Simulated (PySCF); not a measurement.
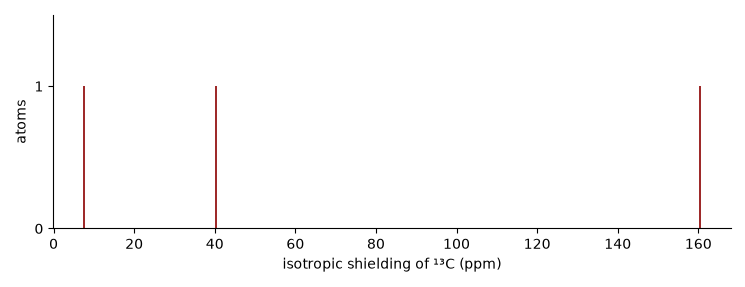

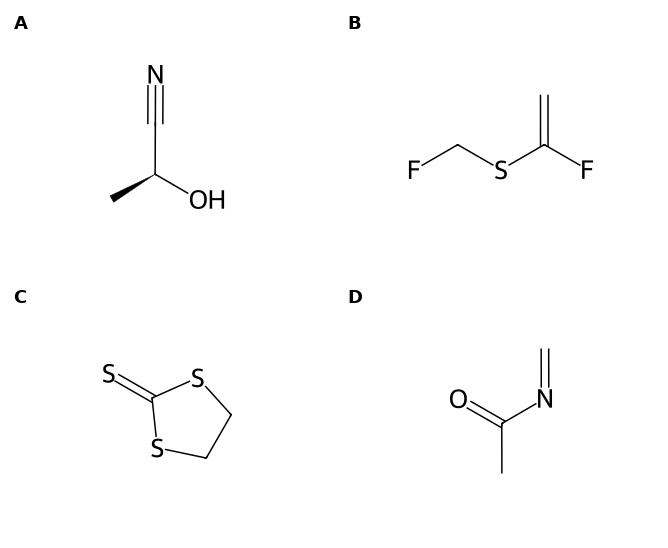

The sticks are computed shieldings of one of the molecules, for one fixed geometry (GFN2-xTB) with near-equal lines merged to their mean. Low shielding means a high chemical shift. Method: GIAO PBE0/pcSseg-1 NMR shielding, non-relativistic, gas phase (PySCF 2.14.0).

Which molecule gives this pattern?

D, `C=NC(C)=O`. Its 3 C atoms give lines at 7.5, 40.2, 160.4 ppm.

Timing: 4 timed runs behind this (PBE0/pcSseg-1 NMR shielding; inputs of 10 atoms) took 5.9 to 10 s of wall time each, on one thread (processor not recorded).
